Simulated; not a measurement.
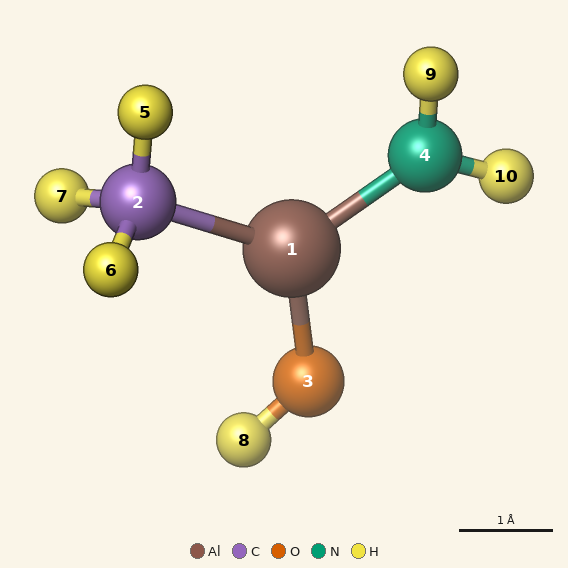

Orthographic view. Distant atoms are faded towards the background colour. Computed geometry: PBE0-D4/def2-TZVP optimisation.

Write a Z-matrix (Å, degrees) in the order of the atom numbers, with these reference atoms: 2 to 1; 3 to 1, 2; 4 to 1, 3, 2; 5 to 2, 1, 3; 6 to 2, 5, 1; 7 to 2, 5, 6; 8 to 3, 1, 4; 9 to 4, 1, 3; 10 to 4, 9, 1.

```
Al 
C    1   1.947
O    1   1.702   2   123.1
N    1   1.765   3   114.8   2   179.9
H    2   1.093   1   111.9   3  -178.5
H    2   1.094   5   107.5   1   122.6
H    2   1.094   5   107.5   6   114.7
H    3   0.954   1   123.4   4   180.0
H    4   1.006   1   125.0   3   179.9
H    4   1.007   9   110.5   1   179.9
```

The PBE0-D4/def2-TZVP relaxation behind this (10 atoms in its input) needed 17 s (wall time) on 4 threads of AMD EPYC 9R45. The host was shared, so the time is rough. The program was a development build.
